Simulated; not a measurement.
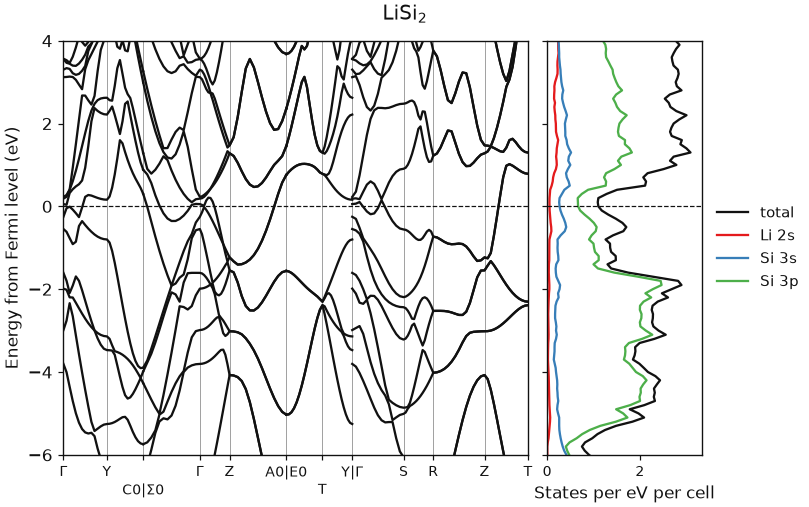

Band structure and density of states. Energies are counted from the Fermi level. The partial curves are projected on Löwdin-orthogonalised atomic shells.

System: LiSi₂, space group Cmcm, 6 atoms in the cell.

Level of theory: DFT PBE, scalar-relativistic, plane waves, PAW, no spin polarisation, 12×12×6 k mesh.

**Metal, semiconductor or insulator?**

A metal: 2 bands cross the Fermi level along this path.

**What carries the states at the Fermi level?**

By projected weight, the states within 0.3 eV of the Fermi level are Si 3p (70 %) and Si 3s (25 %).

**What is the density of states at the Fermi level?**

The density of states at the Fermi level is about 1.2 per eV and cell (mean within 0.25 eV), or 0.19 per atom.

**On which lines of the path do bands cross the Fermi level?**

Bands cross the Fermi level on Γ–Y, Σ0–Γ, Γ–Z, Z–A0, Γ–S and Z–T, and not on Y–C0, E0–T, T–Y, S–R and R–Z.

**Which levels at S lie nearest to the Fermi level?**

At S the nearest levels lie 0.56 eV below and 0.91 eV above the Fermi level.

The structure is an invented one, so it need not be a known or stable phase.

Cost: the PBE single point behind this (6 atoms in its input) took 24 s on 4 threads of Arm Neoverse V2, with a peak memory of 0.72 GiB. Launch command: `dft run input.yaml --threads 4 --pin off --max-ram 8192MiB --backend cpu --events-out ev --progress --plain --runs-dir out`. The host was shared, and the program was a development build.
